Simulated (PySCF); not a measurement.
# C6H13Si (charge −1): NMR shielding calculation

System: C6H13Si, charge −1, SMILES C=CC[SiH-]CCC.
Method: GIAO PBE0/pcSseg-1 NMR shielding, non-relativistic, IEF-PCM dimethylsulfoxide (PySCF 2.14.0).

The geometry comes from this level: GFN2-xTB. Figures and captions count atoms from 1; the log counts them from 0 in places.

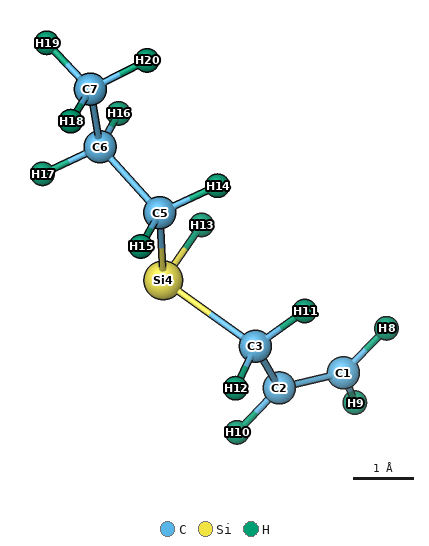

Fig. 1: The structure (ball-and-stick view, seen at a tilt; atoms are numbered from 1 in the order of the input).

The input:
```
{"job": {"xc": "PBE0", "basis": "pcSseg-1", "solvent": "dimethylsulfoxide", "kind": "nmr", "pop": false}, "charge": -1, "multiplicity": 1}
C     -3.917341     0.629213     0.087566
C     -3.124791    -0.396794     0.384354
C     -1.855753    -0.718481    -0.246135
Si    -0.439388    -0.279764     1.024938
C      1.085276    -0.334218    -0.138715
C      2.280202     0.214887     0.610442
C      3.575399     0.203405    -0.201034
H     -3.691622     1.299718    -0.728397
H     -4.805530     0.862947     0.657779
H     -3.384247    -1.030456     1.227815
H     -1.739750    -0.183051    -1.195122
H     -1.778110    -1.790667    -0.441189
H     -0.641632     1.196630     1.111700
H      0.954865     0.240584    -1.068566
H      1.301882    -1.365991    -0.440927
H      2.060929     1.239833     0.924721
H      2.416055    -0.370336     1.524668
H      3.821110    -0.814703    -0.503767
H      4.412785     0.601664     0.375871
H      3.464514     0.806259    -1.102720
```

The first line tells a small driver script what to run in PySCF; the rest is the geometry in Å.

Machine: 1 CPU thread, shared host.

Run as:
```bash
OMP_NUM_THREADS=1 python <driver script> task.json out
```

The program's output:
```
coarse grid: 16200 points
cycle   1  E = -525.4052807486  dE =  3.823e-01  |g| = 5.683e-01  |ddm| = 3.869e+00
cycle   2  E = -525.3932741299  dE =  1.201e-02  |g| = 6.404e-01  |ddm| = 1.576e+00
cycle   3  E = -525.5073936913  dE = -1.141e-01  |g| = 5.787e-02  |ddm| = 7.470e-01
cycle   4  E = -525.5080648342  dE = -6.711e-04  |g| = 3.099e-02  |ddm| = 8.596e-02
cycle   5  E = -525.5082920003  dE = -2.272e-04  |g| = 8.335e-03  |ddm| = 3.068e-02
cycle   6  E = -525.5083097755  dE = -1.778e-05  |g| = 3.150e-03  |ddm| = 1.248e-02
cycle   7  E = -525.5083121511  dE = -2.376e-06  |g| = 6.991e-04  |ddm| = 4.111e-03
final grid: 149016 points
cycle   8  E = -525.5501252034  dE = -3.790e-05  |g| = 8.748e-03  |ddm| = 2.896e-02
cycle   9  E = -525.5501195394  dE =  5.664e-06  |g| = 9.926e-03  |ddm| = 1.686e-02
cycle  10  E = -525.5501454826  dE = -2.594e-05  |g| = 7.258e-04  |ddm| = 8.912e-03
cycle  11  E = -525.5501455941  dE = -1.115e-07  |g| = 2.615e-04  |ddm| = 7.488e-04
cycle  12  E = -525.5501456107  dE = -1.659e-08  |g| = 6.573e-05  |ddm| = 2.571e-04
cycle  13  E = -525.5501456117  dE = -1.000e-09  |g| = 1.982e-05  |ddm| = 9.617e-05
cycle  14  E = -525.5501456118  dE = -1.035e-10  |g| = 4.191e-06  |ddm| = 2.908e-05
```

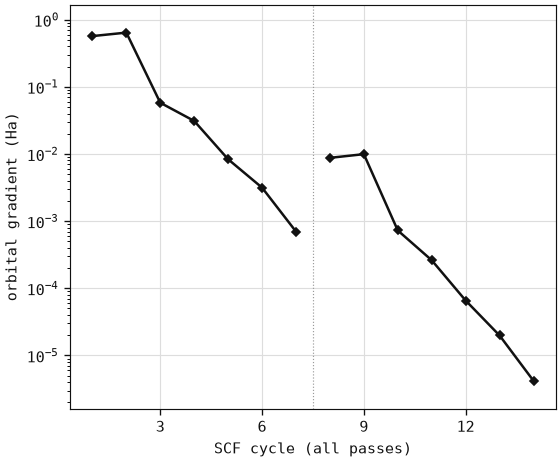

Fig. 2: Convergence of the self-consistent field: orbital gradient against the SCF cycle. The dotted line marks the change from a coarse to the final integration grid. The first 7 cycles use a coarse grid, the final grid takes over at cycle 8, and the field converges after 14 cycles in all.

```
converged SCF energy = -525.5501456118

GIAO shielding tensors (ppm)
atom      isotropic    diamagn.    paramagn.     s11        s22        s33       span
  0 C       82.775     254.146    -171.371    -19.582    112.095    155.812    175.394
  1 C       32.494     257.131    -224.637    -97.472     35.016    159.938    257.410
  2 C      152.577     253.376    -100.799    127.327    151.991    178.412     51.085
  3 Si     384.889     882.955    -498.065    343.456    387.148    424.064     80.608
  4 C      161.471     253.736     -92.265    146.400    155.247    182.767     36.367
  5 C      159.737     247.994     -88.257    147.574    156.283    175.355     27.781
  6 C      165.045     245.289     -80.244    149.190    157.763    188.183     38.993
  7 H       26.946      32.612      -5.666     24.116     25.651     31.070      6.954
  8 H       27.128      27.826      -0.698     24.088     25.721     31.574      7.486
  9 H       24.820      30.565      -5.744     21.931     24.528     28.003      6.072
 10 H       29.187      35.146      -5.959     26.213     28.667     32.679      6.466
 11 H       30.295      33.533      -3.238     26.850     29.462     34.573      7.723
 12 H       29.207      35.171      -5.963     25.487     30.335     31.800      6.312
 13 H       30.321      35.681      -5.360     26.255     30.706     34.001      7.746
 14 H       31.459      35.391      -3.931     27.543     31.405     35.431      7.888
 15 H       30.481      32.992      -2.511     24.988     31.607     34.849      9.861
 16 H       30.114      32.182      -2.069     24.886     30.833     34.622      9.735
 17 H       30.738      28.955       1.783     27.023     29.021     36.170      9.148
 18 H       30.333      26.867       3.466     25.583     27.541     37.875     12.292
 19 H       30.624      29.511       1.113     26.628     29.009     36.235      9.607
```

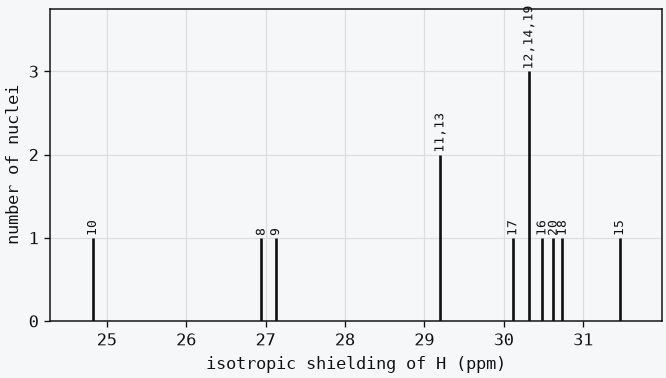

Fig. 3: Isotropic shieldings of the hydrogen nuclei in this fixed geometry, labelled by atom number; shielding grows to the right, so chemical shift grows to the left. The least shielded is H10 (24.8 ppm), the most shielded H15 (31.5 ppm).

Summary:

| quantity | value |
| --- | --- |
| outcome | converged |
| total energy | −525.550146 hartree |
| HOMO | −3.97 eV |
| LUMO | 0.94 eV |
| isotropic shielding, C | 32.5 to 165.0 ppm |
| isotropic shielding, Si | 384.9 ppm |
| isotropic shielding, H | 24.8 to 31.5 ppm |
| wall time | 31 s |
| peak memory | 0.95 GiB |

Hardware: one thread of Intel Xeon at 2.8 GHz. The machine was shared with other jobs.
